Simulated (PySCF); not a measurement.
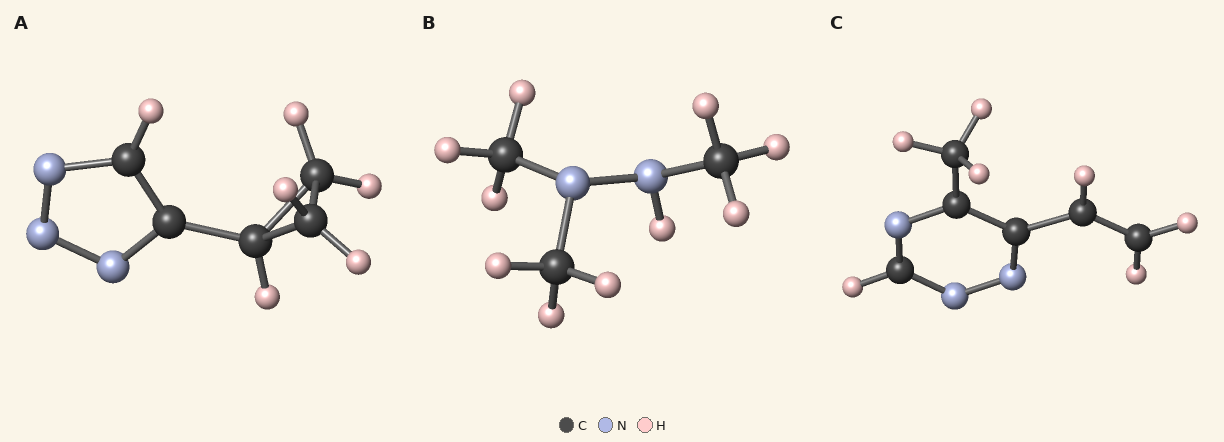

The picture comes from a calculation with PySCF.

```xyz
14
charge -1, multiplicity 1
C     1.4779    0.5944    0.7591
N     2.8101    0.4761    0.6722
N     3.0605   -0.3313   -0.3420
N     1.9517   -0.7436   -0.9197
C     0.9210   -0.1812   -0.2543
C    -0.4808   -0.4233   -0.6246
C    -1.5326    0.6279   -0.3996
C    -1.5353   -0.6198    0.4317
H     1.0037    1.2072    1.5127
H    -0.5774   -1.0252   -1.5235
H    -1.2293    1.5507    0.0741
H    -2.3163    0.7538   -1.1365
H    -2.3198   -1.3469    0.2619
H    -1.2341   -0.5393    1.4664
```

Which panel shows the molecule in this file?

A. The file holds C5H6N3(-), `c1nn[n-]c1C1CC1`.

Timing: 3 timed runs behind this (inputs of 14 to 16 atoms) took 50 s to 2.3 min of wall time each, on one thread (processor not recorded).
